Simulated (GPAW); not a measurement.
# Charge redistribution in VRu

VRu (space group Pm3̄m, No. 221); a = 3.008 Å. The map shows the electron density less that of free, spherical, neutral atoms set at the same places, in a plane through a Ru atom and its nearest V neighbour. It comes from a density by PBE in GPAW (a 450 eV cutoff and 8 × 8 × 8 k-points). The geometry is the one relaxed with PBE. The run is spin-polarised and started ferromagnetic. Red marks more electrons than in the free atoms, blue fewer; grey discs hide the 0.65 Å about each nucleus in or near the plane. Values under −0.11 e/Å³, found near nuclei, share the last colour.

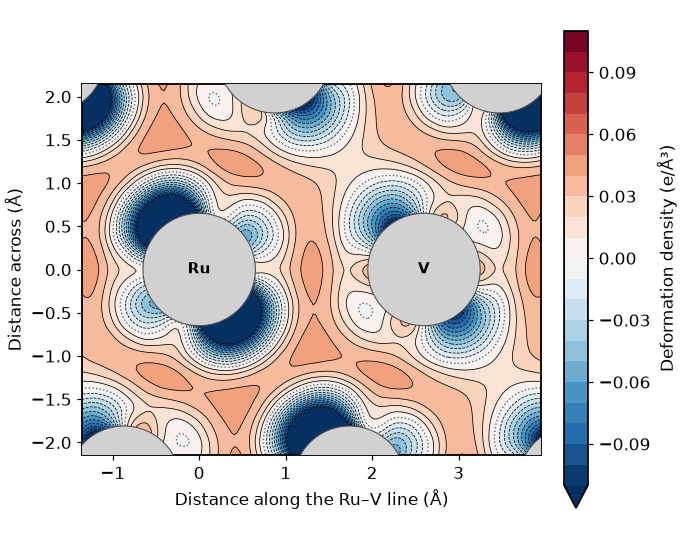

Ru and V are 2.60 Å apart. Halfway between them the deformation density is 0.049 e/Å³. There is no strong ridge between the nuclei, as is usual for metals, whose bonding electrons are spread over the whole crystal. In the whole cell, more than half an ångström from the nuclei, the deformation density runs from −0.503 to 0.072 e/Å³. The structure is taken as given: this run doesn't tell whether it is the form that the compound takes at room conditions.

Values given without a source come from calculations.

The run (GPAW, SCF and density, PBE, spin-polarised, VRu, 2 atoms, k-mesh 8×8×8, cutoff 450 eV) took 14 s on 4 MPI ranks of Arm Neoverse V1, shared host.
